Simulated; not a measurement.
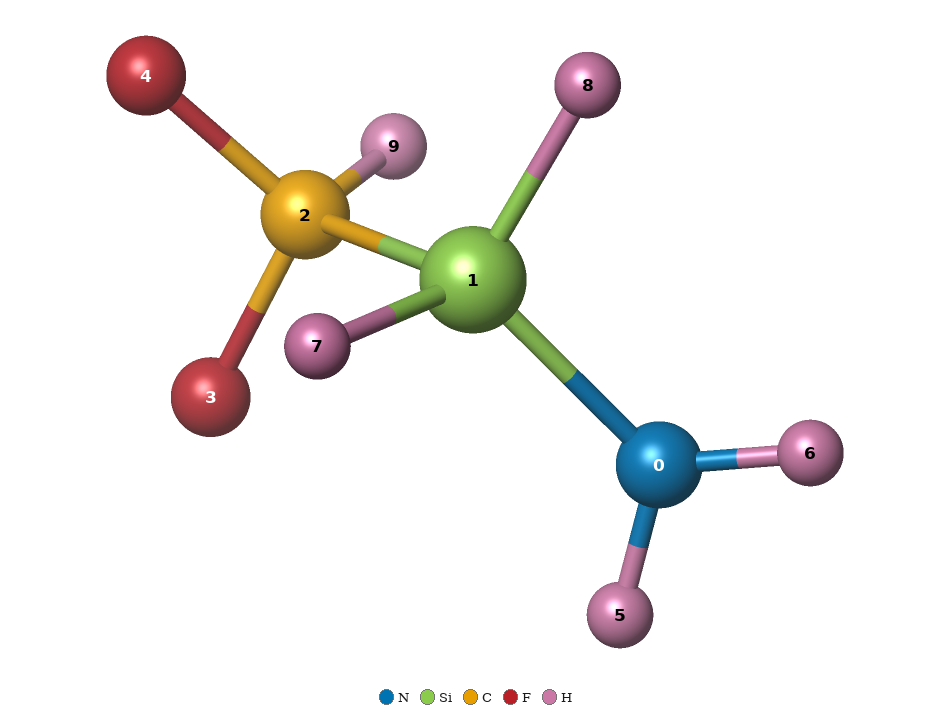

The picture shows the input geometry. Atoms are numbered from 0, in the order of the input.

Input file:

```yaml
crystal:
  periodic: [false, false, false]
  atoms:
    - {symbol: N, position_ang: [-0.195269, 0.563169, 1.541335]}
    - {symbol: Si, position_ang: [-0.604140, 0.371664, -0.105915]}
    - {symbol: C, position_ang: [0.776624, -0.643137, -0.964912]}
    - {symbol: F, position_ang: [0.895803, -1.861112, -0.343418]}
    - {symbol: F, position_ang: [0.454748, -0.885669, -2.270884]}
    - {symbol: H, position_ang: [-0.183656, -0.210237, 2.184631]}
    - {symbol: H, position_ang: [-0.314925, 1.444298, 2.009709]}
    - {symbol: H, position_ang: [-1.861905, -0.373692, -0.380344]}
    - {symbol: H, position_ang: [-0.654741, 1.723570, -0.715640]}
    - {symbol: H, position_ang: [1.770560, -0.180053, -0.951760]}
basis:
  gaussian: {orbitals: "6-31G*"}
hamiltonian: {xc: {name: BLYP}, dispersion: d3bj}
md: {timestep: 1 fs, n_steps: 30, ensemble: nvt_langevin, temperature: 700, initial_velocities: maxwell_boltzmann, friction: 0.01, seed: 608}
```

Command:

```sh
dft run in.yaml --threads 4 --pin off --events-out ev --progress --plain --max-ram 10444MiB
```

Result (its end):

```
mean field -15917.10021872 eV, -584.9426440401 hartree, gradient 2.2e-5 eV, S^2 0.000000; 1 other end points of the search recorded, 0 dependent functions left out
the calculation of the forces begins
reference -15917.10050037 eV, -584.9426543903 hartree; 25, 25 occupied and 64, 64 virtual orbitals, 1029 factors
md step    30: t =    30.00 fs  T =   630.9 K  F+E_penalty+E_count = -15917.47778966 eV  E_kin = 0.815487 eV  (28 SCF iters, 3 dispersion substeps)
Total energy: -15917.47807130 eV, -584.9565298661 hartree
Atom 0 at    -0.021868     0.726745     1.450180 Å, force    -1.125938     1.192238    -0.676743 eV/Å
Atom 1 at    -0.622433     0.442973    -0.222277 Å, force     1.543660    -0.942068     0.843833 eV/Å
Atom 2 at     0.821243    -0.734384    -0.895660 Å, force     0.317397     2.232560    -0.677829 eV/Å
Atom 3 at     0.836028    -1.881773    -0.188310 Å, force     0.058218    -1.348881     0.743530 eV/Å
Atom 4 at     0.503468    -1.000188    -2.219808 Å, force    -0.260560    -0.469125    -0.673083 eV/Å
Atom 5 at     0.246120    -0.020941     2.070901 Å, force     0.323330    -0.973572    -0.173180 eV/Å
Atom 6 at    -0.660193     1.286822     2.028370 Å, force     0.049046     0.306410    -0.120253 eV/Å
Atom 7 at    -1.923011    -0.243018    -0.429895 Å, force    -0.196970    -0.294383     0.096951 eV/Å
Atom 8 at    -0.718046     1.634798    -1.092249 Å, force     0.189706     0.470449     0.175974 eV/Å
Atom 9 at     1.886016    -0.324069    -0.952165 Å, force    -0.897887    -0.173627     0.460800 eV/Å
Dipole moment:    -0.121075     0.213494     0.405822 e Å
```

The calculation finished and met its thresholds.

Time and hardware: the run behind this (10 atoms in its input) took 24 s of wall time on 4 threads of AMD EPYC 7B13. The host was shared with other jobs. The program was a development build.
